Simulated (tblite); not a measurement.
Frequency calculation, with input and output: C$_{2}$H$_{3}$ClNSi

System: C$_{2}$H$_{3}$ClNSi, multiplicity 2, SMILES [C]#C[SiH](N)Cl.
Method: IPEA1-xTB, R-SCC (tblite 0.8.0).

The geometry was optimised with IPEA1-xTB.

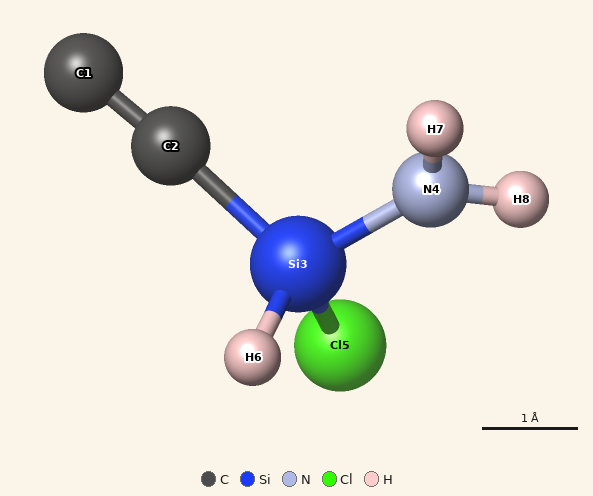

Figure 1. The structure (ball-and-stick view, seen at a tilt; atoms are numbered from 1 in the order of the input). Bond lengths as drawn: Cl–Si 1.97 Å, C–C 1.21 Å, C–Si 1.84 Å, H–N 1.02 Å, H–Si 1.42 Å and N–Si 1.70 Å.

### The input (job.py)
```python
# IPEA1-xTB harmonic vibrations
import json
import numpy as np
from tblite.interface import Calculator
from tblite.interface import symbols_to_numbers
from ase.data import atomic_masses

symbols = list(map(str, np.loadtxt("input.xyz", skiprows=2, usecols=0, dtype=str, ndmin=1)))
numbers = np.array(symbols_to_numbers(symbols))
positions = np.loadtxt("input.xyz", skiprows=2, usecols=(1, 2, 3), ndmin=2) / 0.5291772

tb = Calculator("IPEA1-xTB", numbers, positions, charge=0, uhf=1)
tb.set("verbosity", 0)
tb.set("accuracy", 0.1)
res = tb.singlepoint()
h = 0.1  # bohr
n = positions.size
H, D = np.zeros((n, n)), np.zeros((n, 3))
for a in range(n):
    g, d = [], []
    for sign in (1, -1):
        x = positions.ravel().copy()
        x[a] += sign * h
        tb.update(x.reshape(-1, 3))
        y = tb.singlepoint()
        g.append(y.get('gradient').ravel())
        d.append(y.get('dipole'))
    H[a], D[a] = (g[0] - g[1]) / (2 * h), (d[0] - d[1]) / (2 * h)
mass = np.repeat(atomic_masses[numbers], 3)
H = (H + H.T) / 2 / np.sqrt(np.outer(mass, mass))
# project out translations and rotations
com = positions - atomic_masses[numbers] @ positions / atomic_masses[numbers].sum()
T = [np.tile(v, len(numbers)) for v in np.eye(3)] + [np.cross(com, v).ravel() for v in np.eye(3)]
U, sv, _ = np.linalg.svd((np.array(T) * np.sqrt(mass)).T)
Q = U[:, (sv > 1e-3 * sv.max()).sum():]
w, V = np.linalg.eigh(Q.T @ H @ Q)
freq = np.sign(w) * np.sqrt(np.abs(w)) * 5140.487
inten = (((Q @ V).T / np.sqrt(mass)) @ D) ** 2
inten = inten.sum(axis=1) * 974.88
print(f"E = {res.get('energy'):.8f} Eh, max gradient {np.abs(res.get('gradient')).max():.2e} Eh/bohr")
print("mode   frequency/cm^-1   IR/(km/mol)")
for i, (v, s) in enumerate(zip(freq, inten), 1):
    print(f"{i:4d} {v:14.2f} {s:14.3f}")
zpe = freq[freq > 0].sum() / 2 / 219474.63
print(f"imaginary modes: {(freq < -10).sum()}, zero-point energy {zpe:.6f} Eh = {zpe * 27.211386:.4f} eV")
out = {k: np.asarray(res.get(k)).tolist() for k in ("energy", "gradient", "charges", "dipole", "orbital-energies", "orbital-occupations")}
out.update(symbols=symbols, positions=(positions * 0.529177210903).tolist(), frequencies=freq.tolist(), intensities=inten.tolist(), zpe=zpe)
json.dump(out, open("results.json", "w"))
```

### File input.xyz
```
8

C      2.525680    -0.519332     1.308025
C      1.472838    -0.138738     0.861423
Si    -0.125139     0.517861     0.235533
N     -0.844503    -0.664159    -0.755193
Cl     0.120131     2.148288    -0.836964
H     -0.917098     0.817135     1.380782
H     -0.970018    -1.645724    -0.522833
H     -1.261899    -0.515351    -1.670773
```

Run on 1 thread of Intel Xeon @ 2.50GHz (Skylake/Cascade Lake), 189 GiB of memory available, shared host.

Run as:
```bash
python job.py
```

### What the program printed
```
E = -16.47270290 Eh, max gradient 2.14e-05 Eh/bohr
mode   frequency/cm^-1   IR/(km/mol)
   1          88.50          3.601
   2         137.69          2.940
   3         189.05          4.627
   4         224.31          8.335
   5         273.11         12.382
   6         297.32         19.045
   7         615.61          8.532
   8         649.59         31.871
   9         670.82        278.738
  10         740.04         69.871
  11         769.98        241.023
  12         782.50        342.704
  13         952.01        144.344
  14        1643.66         95.082
  15        2403.82          9.600
  16        2641.98        149.494
  17        3930.60          1.174
  18        3961.68          0.474
imaginary modes: 0, zero-point energy 0.047778 Eh = 1.3001 eV
```

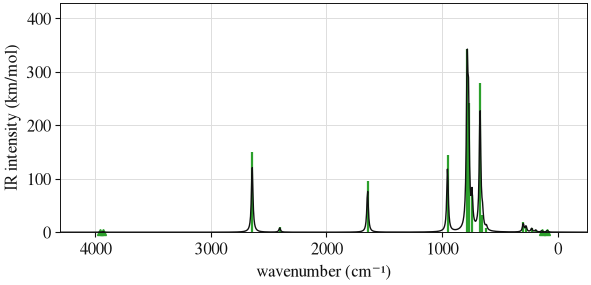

Figure 2. Harmonic infrared spectrum, unscaled: sticks (degenerate modes added up, dark ones marked on the axis) with a Lorentzian envelope of 16 cm⁻¹ full width, scaled to the tallest stick. 18 modes from 89 to 3962 cm⁻¹, none imaginary. The strongest line is at 783 cm⁻¹ (343 km/mol).

### Key numbers

| quantity | value |
| --- | --- |
| outcome | converged |
| total energy | −16.472703 hartree |
| basis functions | 39 |
| largest force | 0.002 eV/Å |
| zero-point energy | 0.047778 hartree |
| dipole moment | 3.87 D |
| wavenumbers, lowest and highest | 89 and 3962 cm⁻¹ |
| wall time | 1.2 s |
| peak memory | 0.11 GiB |

### Remarks

Settings chosen away from the usual ones: displacement. These settings are looser than, or depart from, a standard set-up, so the numbers are not reference values for this system. The record of the run, not the program, notes: no spin polarisation.
